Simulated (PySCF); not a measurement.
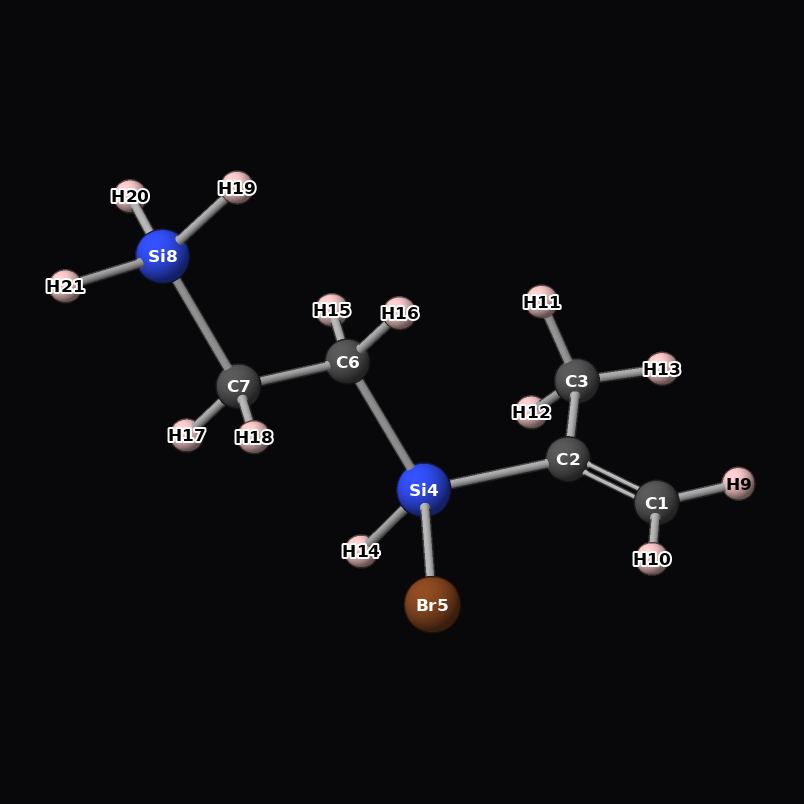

The questions are on Hirshfeld charges. Computed geometry: GFN2-xTB optimisation. No frequency run is at hand to confirm it as a minimum. Properties computed with PBE0/pcSseg-1, gas phase (PySCF 2.14.0).

Give the Hirshfeld charges atom by atom.

```tsv
atom	value (e)
C1	−0.10
C2	−0.09
C3	−0.12
Si4	0.35
Br5	−0.10
C6	−0.16
C7	−0.16
Si8	0.32
H9	0.05
H10	0.03
H11	0.05
H12	0.05
H13	0.05
H14	−0.08
H15	0.04
H16	0.04
H17	0.04
H18	0.03
H19	−0.08
H20	−0.08
H21	−0.08
```

The geometry is semi-empirical. Around Br, Si such bond lengths and angles can be off by a tenth of an ångström or more and by several degrees, and values that hang on the shape move with them.

Run time: the PBE0/pcSseg-1 NMR shielding run behind this (21 atoms in its input) needed 2.5 min of wall time on one thread of Intel Xeon at 2.5 GHz, with a peak memory of 1.1 GiB. The host was shared, so the time is rough.
